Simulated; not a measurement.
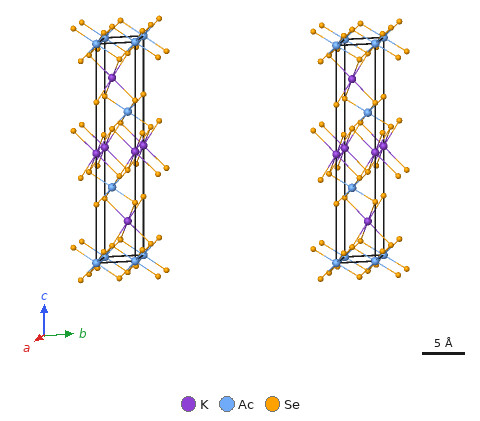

Two geometries of a crystal of KAcSe₂ (built on the NaFeO2 type) (coarse preliminary run), drawn at one scale. One is the start of a relaxation, the other its converged end. Style: ball-and-stick. Shown: the conventional cell (3 times the calculation's cell), slightly off an axis. Lengths and directions refer to the drawn axes.

Level of theory: DFT PBEsol, scalar-relativistic, plane waves, PAW. Settings: plane-wave cutoff 600 eV; k-point mesh 4 × 4 × 4; occupations gaussian; smearing width 0.05 eV; no spin polarisation; cell relaxed at fixed volume; force threshold 0.04 eV/Å; at most 40 steps.

Q: Which one is relaxed?

A: The right one is the relaxed one. The largest moves relative to the cell, 0.15 Å, are those of Se atoms. Ac and K stay in place. The drawn cell changes at constant volume: a = b 4.851 → 4.868 Å (+0.4 %), c 26.416 → 26.227 Å (−0.7 %). Near-neighbour distances that change, for instance: K–Se 3.851 → 3.949 Å, Ac–Se 3.308 → 3.233 Å. Bond angles that change, for instance: K–Se–Ac 168.8° → 165.0°, Se–Ac–Se 94.3° → 97.7°, Se–Ac–Se 85.7° → 82.3°. The space group stays R-3m (No. 166). The energy falls by 82.2 meV per cell of the calculation in 2 accepted moves (3 points after the start). Largest force component: 0.54 eV/Å at the start, 0.0077 eV/Å at the end. The pressure goes from −5.55 to −4.60 GPa. At 1 point the geometry stayed and the basis and grid were re-selected for the new cell (energy shift of less than 0.05 meV per cell of the calculation at most each time).

Time and hardware: the PBEsol fixed-volume relaxation behind this (4 atoms in its input) took 14 s on 4 threads of Arm Neoverse V1, with a peak memory of 1 GiB. Command: `dft run input.yaml --threads 4 --pin off --max-ram 4096MiB --backend cpu --events-out ev --progress --plain --runs-dir out`. The host was shared, so the time is rough. The program was a development build.
